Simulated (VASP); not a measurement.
# Pb(100)-c(2x2)-N, bridge site in VASP

How does Pb(100)-c(2x2)-N, bridge site behave as a surface?

Method: PBE, spin-polarised, with small moments to start from; plane waves and PAW (Pb, N), in VASP 6.6.1.

## (1) The starting structure

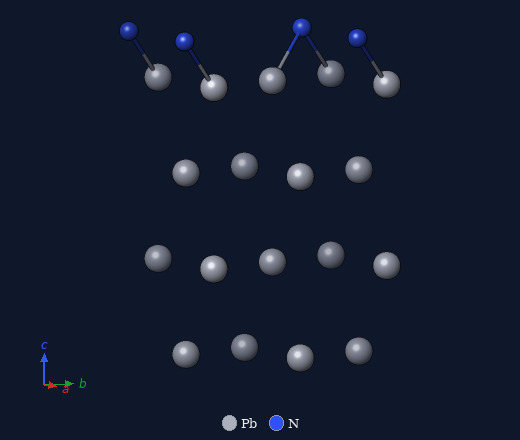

Start, viewed from the side, with the c axis up; lead light grey, nitrogen blue. Some periodic images of atoms are drawn too.

The cell holds 9 atoms: 8 Pb and 1 N. Its edges and angles: a = 4.950 Å, b = 4.950 Å, c = 25.779 Å, α = 90.0°, β = 90.0°, γ = 90.0°. Vacuum lies along c.

## (2) Surface relaxation

All atoms relax at the fixed cell.

INCAR reads:

```
SYSTEM = Pb8N
PREC = Normal
ENCUT = 400
EDIFF = 1E-05
NELM = 120
ISMEAR = -1
SIGMA = 0.1
LREAL = .FALSE.
ALGO = Fast
GGA = PE
NBANDS = 36
ISPIN = 2
MAGMOM = 0.6 0.6 0.6 0.6 0.6 0.6 0.6 0.6 0.6
LORBIT = 11
LWAVE = .FALSE.
LCHARG = .FALSE.
KPAR = 4
IBRION = 2
NSW = 40
ISIF = 2
EDIFFG = -0.03
POTIM = 0.4
MAXMIX = 40
IDIPOL = 3
LDIPOL = .TRUE.
DIPOL = 0.5 0.5 0.496
```

POSCAR reads:

```
Pb8N
1.0
    4.9500000000      0.0000000000      0.0000000000
    0.0000000000      4.9500000000      0.0000000000
    0.0000000000      0.0000000000     25.7794162949
Pb N
8 1
Direct
    0.0000000000      0.5000000000      0.3297204212
    0.5000000000      0.0000000000      0.3297204212
    0.0000000000      0.0000000000      0.4257272498
    0.5000000000      0.5000000000      0.4257272498
    0.0000000000      0.5000000000      0.5217340783
    0.5000000000      0.0000000000      0.5217340783
    0.0000000000      0.0000000000      0.6177409068
    0.5000000000      0.5000000000      0.6177409068
    0.2500000000      0.7500000000      0.6702795788
```

KPOINTS reads:

```
Automatic mesh
0
Gamma
6 6 1
0 0 0
```

The projector-augmented-wave data sets are Pb and N (PBE family, release 64).

Run with:

```console
> mpirun -np 4 vasp_std
```

Log:

```text
[banner, memory and clock lines left out]
running    4 mpi-ranks, on    1 nodes
 distrk:  each k-point on    1 cores,    4 groups
 distr:  one band on    1 cores,    1 groups

 POSCAR found type information on POSCAR PbN
 POSCAR found :  2 types and       9 ions
 LDA part: xc-table for (Slater+PW92), standard interpolation
 POSCAR, INCAR and KPOINTS ok, starting setup
 FFT: planning ... GRIDC
 FFT: planning ... GRID_SOFT
 FFT: planning ... GRID
 WAVECAR not read
 entering main loop
       N       E                     dE             d eps       ncg     rms          rms(c)
DAV:   1     0.197829211613E+03    0.19783E+03   -0.88467E+03  1872   0.574E+02
DAV:   2    -0.247668251864E+00   -0.19808E+03   -0.18711E+03  2748   0.115E+02
DAV:   3    -0.351254222679E+02   -0.34878E+02   -0.33685E+02  2476   0.521E+01
DAV:   4    -0.367935937522E+02   -0.16682E+01   -0.16599E+01  2564   0.125E+01
DAV:   5    -0.368247672921E+02   -0.31174E-01   -0.31152E-01  2620   0.168E+00    0.202E+01
RMM:   6    -0.537534935103E+02   -0.16929E+02   -0.46138E+00  1882   0.524E+00    0.248E+01
RMM:   7    -0.395623069459E+02    0.14191E+02   -0.57801E+00  1872   0.672E+00    0.130E+01
RMM:   8    -0.318836520116E+02    0.76787E+01   -0.11194E+00  1872   0.303E+00    0.637E+00
RMM:   9    -0.312982138358E+02    0.58544E+00   -0.39693E-01  1890   0.174E+00    0.482E+00
RMM:  10    -0.314076690314E+02   -0.10946E+00   -0.11091E-01  1902   0.115E+00    0.230E+00
RMM:  11    -0.316061478090E+02   -0.19848E+00   -0.73415E-02  1879   0.943E-01    0.159E+00
RMM:  12    -0.317770402650E+02   -0.17089E+00   -0.41312E-02  1922   0.623E-01    0.135E+00
RMM:  13    -0.322265540121E+02   -0.44951E+00   -0.17937E-01  2024   0.106E+00    0.952E-01
RMM:  14    -0.324220910698E+02   -0.19554E+00   -0.52551E-02  1924   0.620E-01    0.866E-01
RMM:  15    -0.326350059770E+02   -0.21291E+00   -0.86011E-02  1999   0.647E-01    0.505E-01
RMM:  16    -0.327528718345E+02   -0.11787E+00   -0.81191E-02  2026   0.634E-01    0.365E-01
RMM:  17    -0.327905981752E+02   -0.37726E-01   -0.13654E-02  1928   0.315E-01    0.171E-01
RMM:  18    -0.328446345749E+02   -0.54036E-01   -0.12883E-02  1935   0.278E-01    0.141E-01
RMM:  19    -0.328787111088E+02   -0.34077E-01   -0.41718E-03  1915   0.154E-01    0.120E-01
RMM:  20    -0.329073242156E+02   -0.28613E-01   -0.22877E-03  1904   0.109E-01    0.702E-02
RMM:  21    -0.329467880815E+02   -0.39464E-01   -0.49995E-03  1970   0.147E-01    0.478E-02
RMM:  22    -0.329570207372E+02   -0.10233E-01   -0.66234E-04  1902   0.721E-02    0.395E-02
RMM:  23    -0.329720318550E+02   -0.15011E-01   -0.65628E-04  1860   0.632E-02    0.303E-02
RMM:  24    -0.329826120601E+02   -0.10580E-01   -0.30556E-04  1769   0.445E-02    0.223E-02
RMM:  25    -0.329882241732E+02   -0.56121E-02   -0.12437E-04  1663   0.291E-02    0.168E-02
RMM:  26    -0.329920714289E+02   -0.38473E-02   -0.93863E-05  1643   0.254E-02    0.121E-02
RMM:  27    -0.329937416333E+02   -0.16702E-02   -0.49071E-05  1583   0.191E-02    0.912E-03
RMM:  28    -0.329946268037E+02   -0.88517E-03   -0.38889E-05  1533   0.156E-02    0.769E-03
RMM:  29    -0.329950899375E+02   -0.46313E-03   -0.33438E-05  1518   0.139E-02    0.567E-03
RMM:  30    -0.329952768462E+02   -0.18691E-03   -0.12755E-05  1383   0.977E-03    0.445E-03
RMM:  31    -0.329953385579E+02   -0.61712E-04   -0.69143E-06  1297   0.774E-03    0.333E-03
RMM:  32    -0.329953591701E+02   -0.20612E-04   -0.55472E-06  1251   0.673E-03    0.208E-03
RMM:  33    -0.329953792180E+02   -0.20048E-04   -0.32352E-06  1188   0.531E-03    0.110E-03
RMM:  34    -0.329953981423E+02   -0.18924E-04   -0.17993E-06  1096   0.415E-03    0.100E-03
RMM:  35    -0.329954105889E+02   -0.12447E-04   -0.11772E-06  1024   0.343E-03    0.474E-04
RMM:  36    -0.329954207359E+02   -0.10147E-04   -0.75987E-07   937   0.287E-03    0.394E-04
RMM:  37    -0.329954279562E+02   -0.72203E-05   -0.43283E-07   821   0.241E-03
   1 F= -.32995428E+02 E0= -.32910088E+02  d E =-.329954E+02  mag=     0.0004
 curvature:   0.00 expect dE= 0.000E+00 dE for cont linesearch  0.000E+00
 trial: gam= 0.00000 g(F)=  0.944E-01 g(S)=  0.000E+00 ort = 0.000E+00 (trialstep = 0.100E+01)
 search vector abs. value=  0.944E-01
 bond charge predicted
       N       E                     dE             d eps       ncg     rms          rms(c)
DAV:   1    -0.330594184683E+02   -0.63998E-01   -0.38383E+00  2008   0.763E+00    0.203E+00
RMM:   2    -0.330128816304E+02    0.46537E-01   -0.17713E-01  1872   0.144E+00    0.116E+00
RMM:   3    -0.330508193195E+02   -0.37938E-01   -0.52031E-02  1872   0.726E-01    0.486E-01
RMM:   4    -0.330585380033E+02   -0.77187E-02   -0.17995E-02  1894   0.408E-01    0.193E-01
RMM:   5    -0.330581472732E+02    0.39073E-03   -0.38008E-03  1981   0.177E-01    0.105E-01
RMM:   6    -0.330574805913E+02    0.66668E-03   -0.17349E-03  1873   0.147E-01    0.921E-02
RMM:   7    -0.330613733558E+02   -0.38928E-02   -0.39716E-04  1839   0.622E-02    0.656E-02
RMM:   8    -0.330616470668E+02   -0.27371E-03   -0.17762E-04  1765   0.347E-02    0.273E-02
RMM:   9    -0.330616161993E+02    0.30867E-04   -0.84129E-05  1675   0.241E-02    0.157E-02
RMM:  10    -0.330619631611E+02   -0.34696E-03   -0.45688E-05  1592   0.184E-02    0.131E-02
RMM:  11    -0.330624693808E+02   -0.50622E-03   -0.33409E-05  1501   0.124E-02    0.105E-02
RMM:  12    -0.330626852356E+02   -0.21585E-03   -0.39355E-05  1501   0.103E-02    0.520E-03
RMM:  13    -0.330628654146E+02   -0.18018E-03   -0.22074E-05  1404   0.799E-03    0.132E-03
RMM:  14    -0.330628872785E+02   -0.21864E-04   -0.40188E-06  1119   0.456E-03    0.119E-03
RMM:  15    -0.330628919586E+02   -0.46801E-05   -0.84391E-07   917   0.266E-03
   2 F= -.33062892E+02 E0= -.32979376E+02  d E =-.674640E-01  mag=    -0.0001
[... from here on, the cycles between the ionic steps are left out ...]
   3 F= -.33074698E+02 E0= -.32992084E+02  d E =-.792697E-01  mag=     0.0011
   4 F= -.33094203E+02 E0= -.33011278E+02  d E =-.195055E-01  mag=     0.0009
   5 F= -.33132452E+02 E0= -.33048374E+02  d E =-.577547E-01  mag=    -0.0003
   6 F= -.33119962E+02 E0= -.33033069E+02  d E =-.452644E-01  mag=    -0.0000
   7 F= -.33141521E+02 E0= -.33056361E+02  d E =-.668235E-01  mag=    -0.0007
   8 F= -.33149470E+02 E0= -.33064884E+02  d E =-.794845E-02  mag=    -0.0003
   9 F= -.33151292E+02 E0= -.33067133E+02  d E =-.977081E-02  mag=     0.0002
  10 F= -.33155985E+02 E0= -.33071991E+02  d E =-.469270E-02  mag=    -0.0001
  11 F= -.33166303E+02 E0= -.33082702E+02  d E =-.150115E-01  mag=    -0.0013
  12 F= -.33171061E+02 E0= -.33087804E+02  d E =-.197695E-01  mag=     0.0002
  13 F= -.33171929E+02 E0= -.33088637E+02  d E =-.206368E-01  mag=    -0.0004
  14 F= -.33174757E+02 E0= -.33092024E+02  d E =-.282816E-02  mag=    -0.0017
  15 F= -.33180771E+02 E0= -.33099743E+02  d E =-.884232E-02  mag=     0.0004
  16 F= -.33180835E+02 E0= -.33103042E+02  d E =-.890657E-02  mag=     0.0047
 curvature:  -0.64 expect dE=-0.353E-03 dE for cont linesearch -0.168E-03
 ZBRENT: bracketing found
 ZBRENT: interpolating
 opt :  10.8261  next Energy=   -33.182801 (dE=-0.109E-01)
 bond charge predicted
       N       E                     dE             d eps       ncg     rms          rms(c)
DAV:   1    -0.331777111233E+02    0.31316E-02   -0.26946E+00  1892   0.650E+00    0.405E-01
RMM:   2    -0.331811141995E+02   -0.34031E-02   -0.53127E-02  1872   0.797E-01    0.222E-01
RMM:   3    -0.331824798590E+02   -0.13657E-02   -0.55793E-03  1888   0.284E-01    0.117E-01
RMM:   4    -0.331827375956E+02   -0.25774E-03   -0.11342E-03  1934   0.124E-01    0.658E-02
RMM:   5    -0.331827995822E+02   -0.61987E-04   -0.25420E-04  1988   0.577E-02    0.499E-02
RMM:   6    -0.331828025088E+02   -0.29266E-05   -0.39312E-05  1580   0.242E-02
  17 F= -.33182803E+02 E0= -.33103460E+02  d E =-.108737E-01  mag=     0.0013
 curvature:  -7.55 expect dE=-0.940E-03 dE for cont linesearch -0.348E-05
 trial: gam= 0.03934 g(F)=  0.124E-03 g(S)=  0.000E+00 ort = 0.361E-04 (trialstep = 0.340E+01)
 search vector abs. value=  0.132E-03
 reached required accuracy - stopping structural energy minimisation
```

Wall time 17 min (4 MPI ranks of AMD EPYC 7R43, shared host); peak memory 2 GiB; 68 min of CPU time.

Lines that name or quote the potential files are left out of all logs, and their timing lines are given in words.

OUTCAR, selected parts (step 2):

```text
ion  position               nearest neighbor table
   1  0.000  0.500  0.330-   2 3.50   2 3.50   2 3.50   2 3.50   3 3.50   4 3.50   4 3.50   3 3.50

  LATTYP: Found a simple tetragonal cell.
 ALAT       =     4.9500000000
 C/A-ratio  =     5.2079628879

 Subroutine GETGRP returns: Found  4 space group operations
 (whereof  2 operations were pure point group operations)

The static configuration has the point symmetry C_1h.
 The point group associated with its full space group is C_2v.

 Found     13 irreducible k-points:

   k-points           NKPTS =     13   k-points in BZ     NKDIM =     13   number of bands    NBANDS=     36

   dimension x,y,z NGX =    24 NGY =   24 NGZ =  126
   dimension x,y,z NGXF=    48 NGYF=   48 NGZF=  252

   ENCUT  =  400.0 eV  29.40 Ry    5.42 a.u.   8.07  8.07 42.04*2*pi/ulx,y,z

   NELECT =      37.0000    total number of electrons

 k-points in reciprocal lattice and weights: Automatic mesh
   0.00000000  0.00000000  0.00000000       0.028
   0.16666667  0.00000000  0.00000000       0.111
   0.33333333  0.00000000  0.00000000       0.111
   0.50000000  0.00000000  0.00000000       0.056
   0.16666667  0.16666667  0.00000000       0.056
  -0.16666667  0.16666667  0.00000000       0.056
   0.33333333  0.16666667  0.00000000       0.111
  -0.16666667  0.33333333  0.00000000       0.111
   0.50000000  0.16666667  0.00000000       0.111
   0.33333333  0.33333333  0.00000000       0.056
  -0.33333333  0.33333333  0.00000000       0.056
   0.50000000  0.33333333  0.00000000       0.111
   0.50000000  0.50000000  0.00000000       0.028

 dipolmoment           0.000000      0.000000      0.241778 electrons x Angstroem

 average (electrostatic) potential at core
       1 -48.6733       2 -48.6733       3 -48.5402       4 -48.5402       5 -48.5987
       6 -48.5987       7 -48.2872       8 -48.2872       9 -68.9709

 E-fermi :  -0.9023

 spin component 1
 k-point     1 :       0.0000    0.0000    0.0000
  band No.  band energies     occupation
    ...
     15      -2.0341      0.99999
     16      -1.9112      0.99996
     17      -1.7833      0.99985
     18      -1.2264      0.96234
     19      -1.0978      0.87594
     20      -0.1625      0.00061
     21       0.0805      0.00005
     22       0.1164      0.00004
     23       0.1703      0.00002
     24       1.0960      0.00000
    ...

 k-point     2 :       0.1667    0.0000    0.0000
  band No.  band energies     occupation
    ...
     15      -2.1544      1.00000
     16      -1.8576      0.99993
     17      -1.7063      0.99968
     18      -1.1916      0.94750
     19      -1.0818      0.85752
     20      -0.6352      0.06470
     21       0.1672      0.00002
     22       0.6219      0.00000
     23       0.7537      0.00000
     24       0.8693      0.00000
    ...

 k-point     3 :       0.3333    0.0000    0.0000
  band No.  band energies     occupation
    ...
     14      -2.1419      1.00000
     15      -1.9687      0.99998
     16      -1.8244      0.99990
     17      -1.3930      0.99266
     18      -1.2417      0.96752
     19      -0.8670      0.41264
     20      -0.4447      0.01019
     21      -0.3231      0.00304
     22      -0.2086      0.00097
     23       0.1847      0.00002
    ...

 k-point     4 :       0.5000    0.0000    0.0000
  band No.  band energies     occupation
    ...
     14      -1.9302      0.99997
     15      -1.8455      0.99992
     16      -1.7118      0.99969
     17      -1.6554      0.99946
     18      -1.5110      0.99773
     19      -0.8218      0.30899
     20      -0.7970      0.25851
     21      -0.4824      0.01479
     22       0.0051      0.00011
     23       0.0250      0.00009
    ...

 k-point     5 :       0.1667    0.1667    0.0000
  band No.  band energies     occupation
    ...
     13      -2.8089      1.00000
     14      -2.7435      1.00000
     15      -1.9025      0.99995
     16      -1.8602      0.99993
     17      -1.5235      0.99800
     18      -0.6971      0.11386
     19      -0.5726      0.03567
     20      -0.3565      0.00424
     21      -0.1460      0.00052
     22       0.1050      0.00004
    ...

 k-point     6 :      -0.1667    0.1667    0.0000
  band No.  band energies     occupation
    ...
     14      -2.7700      1.00000
     15      -2.2232      1.00000
     16      -1.9618      0.99997
     17      -1.4584      0.99617
     18      -1.2650      0.97408
     19      -0.5905      0.04236
     20      -0.3166      0.00285
     21      -0.1528      0.00056
     22      -0.0898      0.00030
     23       0.4002      0.00000
    ...

  Total       -1.1656282     -1.1656282     -0.3976904     -0.3078371     -0.0000000     -0.0000000
  in kB       -2.9565632     -2.9565632     -1.0087237     -0.7808148     -0.0000000     -0.0000000
  external PRESSURE =      -2.3072834 kB  Pullay stress =       0.0000000 kB

  energy-cutoff  :      400.00
  volume of cell :      631.66
      direct lattice vectors                 reciprocal lattice vectors
     4.950000000  0.000000000  0.000000000     0.202020202  0.000000000  0.000000000
     0.000000000  4.950000000  0.000000000     0.000000000  0.202020202  0.000000000
     0.000000000  0.000000000 25.779416295     0.000000000  0.000000000  0.038790638

 POSITION                                       TOTAL-FORCE (eV/Angst)
 -----------------------------------------------------------------------------------
      0.03222      2.50722      8.34834        -0.009560     -0.009560      0.017607
      2.44278      4.91778      8.34834         0.009560      0.009560      0.017607
      0.00576      4.94424     10.83776         0.005253     -0.005253     -0.015321
      2.46924      2.48076     10.83776        -0.005253      0.005253     -0.015321
      0.03542      2.51042     13.40854        -0.010697     -0.010697     -0.017580
      2.43958      4.91458     13.40854         0.010697      0.010697     -0.017580
      4.94091      0.00909     16.18908         0.003779     -0.003779      0.004207
      2.48409      2.46591     16.18908        -0.003779      0.003779      0.004207
      1.23750      3.71250     17.41199         0.000000     -0.000000      0.022173
 -----------------------------------------------------------------------------------
    total drift:                                0.000000      0.000000      0.003112

  FREE ENERGIE OF THE ION-ELECTRON SYSTEM (eV)
  ---------------------------------------------------
  free  energy   TOTEN  =       -33.1828025088 eV

  energy  without entropy=      -33.0241179155  energy(sigma->0) =      -33.10346021

 reached required accuracy - stopping structural energy minimisation

 vacuum level on the upper side and lower side of the slab         4.360         2.569

 total charge
# of ion       s       p       d       tot
------------------------------------------
    1        1.725   1.250   0.046   3.021
    2        1.725   1.250   0.046   3.021
    3        1.749   1.299   0.069   3.118
    4        1.749   1.299   0.069   3.118
    5        1.728   1.274   0.058   3.059
    6        1.728   1.274   0.058   3.059
    7        1.717   1.368   0.138   3.223
    8        1.717   1.368   0.138   3.223
    9        1.332   2.139   0.000   3.471
--------------------------------------------------
tot         15.172  12.521   0.621  28.314

 magnetization (x)
# of ion       s       p       d       tot
------------------------------------------
    1        0.000   0.000   0.000   0.000
    2        0.000   0.000   0.000   0.000
    3        0.000  -0.000   0.000   0.000
    4        0.000  -0.000   0.000   0.000
    5       -0.000   0.000   0.000   0.000
    6       -0.000   0.000   0.000   0.000
    7        0.000  -0.000  -0.000  -0.000
    8        0.000  -0.000  -0.000  -0.000
    9       -0.000  -0.000   0.000  -0.000
--------------------------------------------------
tot          0.000   0.000   0.000   0.000

[... 6 further parts left out ...]
```

CONTCAR:

```
Pb8N
   1.00000000000000
     4.9500000000000002    0.0000000000000000    0.0000000000000000
     0.0000000000000000    4.9500000000000002    0.0000000000000000
     0.0000000000000000    0.0000000000000000   25.7794162948999990
  Pb              N
     8     1
Direct
     0.0065081617779777    0.5065081617779776    0.3238373530274138
     0.4934918382220222    0.9934918382220224    0.3238373530274138
     0.0011645819043548    0.9988354180956449    0.4204034368222671
     0.4988354180956452    0.5011645819043550    0.4204034368222671
     0.0071565349333312    0.5071565349333310    0.5201258771853229
     0.4928434650666688    0.9928434650666690    0.5201258771853229
     0.9981642175326505    0.0018357824673494    0.6279846000771068
     0.5018357824673495    0.4981642175326506    0.6279846000771068
     0.2500000000000000    0.7500000000000000    0.6754223567757780
```

The data set Pb keeps the semicore shell frozen, which is cheaper and a little less accurate. The run keeps the 4 symmetry operations of its start, so it cannot find a distortion of lower symmetry.

[end of part 1 of 3]

[Lines on the potential files, build, host, timing and source positions are cut from VASP's logs without a mark.]

[Logs are printed without paths, hosts, clocks, repeated set-up lines and the standing remarks that a program may print on its own settings, such as how far it seeks lower states.]

[Hosts, paths, dates, database ids (printed as entryN), source tags and the programs' standing remarks are cut or masked in the printed files.]

[Runs that stopped without an error message from VASP are left out.]

[In band tables of VASP the shares of atoms and orbitals are scaled to a sum of 1 inside the atoms' spheres.]
